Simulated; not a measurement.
**AlFH₂O₂···CH₄O: density, localisation and related maps**

```xyz
12

Al   -0.2330    1.5020   -0.7156
O     1.2065   -0.9781    0.5966
C     0.1230   -1.7762    1.0590
O    -1.8048    0.8737   -0.5034
O     0.4203    1.8830   -2.2430
H     1.2210   -0.1664    1.1376
F     0.6051    1.8865    0.7587
H     0.2023   -2.0184    2.1452
H    -0.8739   -1.3118    0.8711
H     0.1622   -2.7346    0.5025
H    -2.3672    0.6601   -1.2634
H     1.3384    2.1801   -2.3455
```

Not at a stationary point (largest force 1.5 eV/Å).

Method: RKS PBE-D4/def2-SVP.

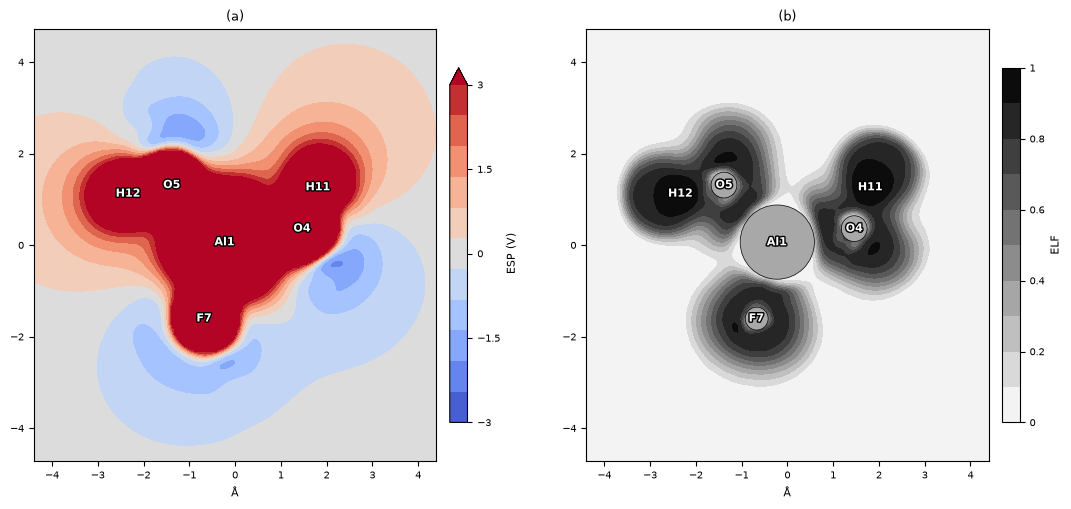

Figure 1. (a) electrostatic potential; (b) ELF on the plane of atoms O4, Al1 and O5. Grey discs cover the atomic cores in the ELF map.

Question: What does the map show?

Answer: The section cuts through Al, O, F and H sites.
Al–O (1.70 Å): the ELF peaks at about 0.85 in the valence shell of O, 0.6 Å from its nucleus, and is about 0.35 at the midpoint.
Al–F (1.74 Å): the ELF peaks at about 0.85 in the valence shell of F, 0.6 Å from its nucleus, and is about 0.35 at the midpoint.
O–H (0.97 Å): the ELF climbs to about 1 towards the hydrogen, as it does in any bond to H; a covalent bond by its length.
The ELF also peaks beside F7, O4 and O5, away from the bonds: lone-pair regions.
Outside the dense part of the complex the potential is most negative (−2.0 V) near O4.

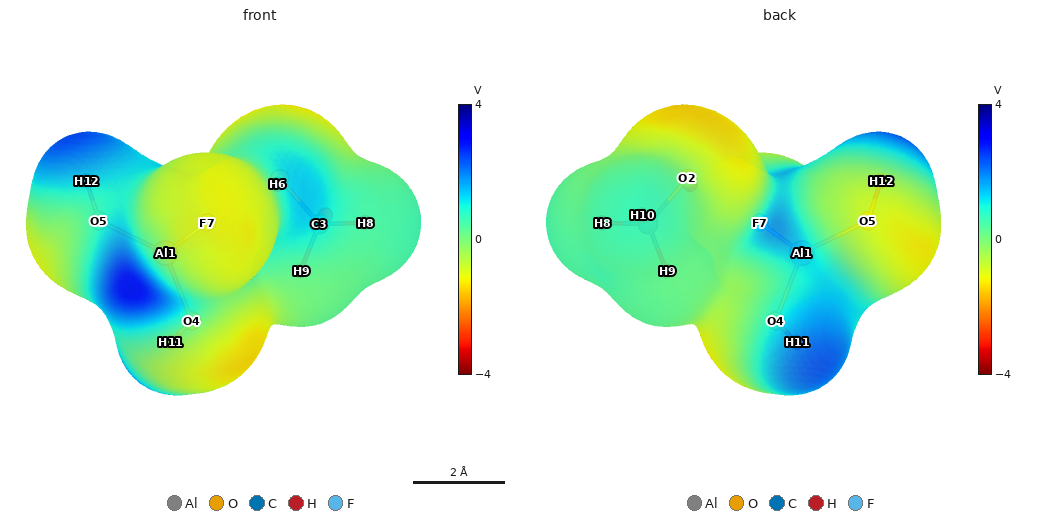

Figure 2. The electrostatic potential painted on the density surface at 0.002 e/bohr³, seen from the front and from behind; the colour scale runs from red (negative) to blue (positive).

Question: Describe the electrostatic potential map.

Answer: The most negative region (about −1.5 V) lies over O2, the most positive (about +2.9 V) over Al1. O2 is a likely acceptor of a hydrogen bond.

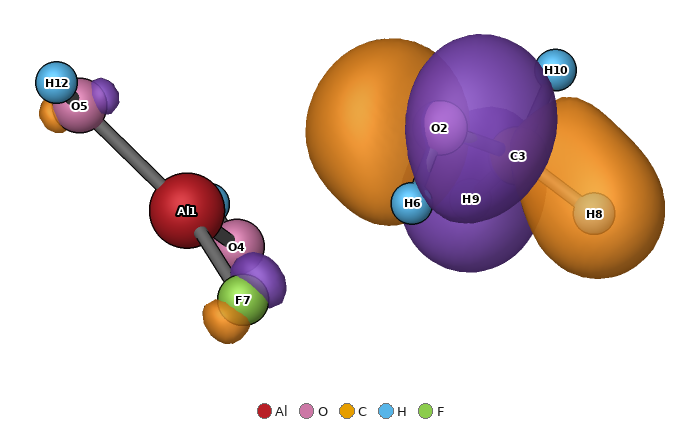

Figure 3. The HOMO at ±0.1 Å⁻³ᐟ² (orange and purple are the two phases), seen from one side.

Question: What is the character of this orbital?

Answer: It lies mainly on O2 (about 65 %), C3 (about 15 %) and H9 (about 10 %). Its energy is −6.16 eV.

The PBE-D4/def2-SVP relaxation behind this (12 atoms in its input) took 38 s of wall time on 2 threads of Arm Neoverse V1, with a peak memory of 0.16 GiB. The command was `dft run input.yaml --threads 2 --pin off --max-ram 3072MiB --backend cpu --events-out ev --progress --plain --runs-dir out`. The host was shared, so the time is rough. The program was a development build.
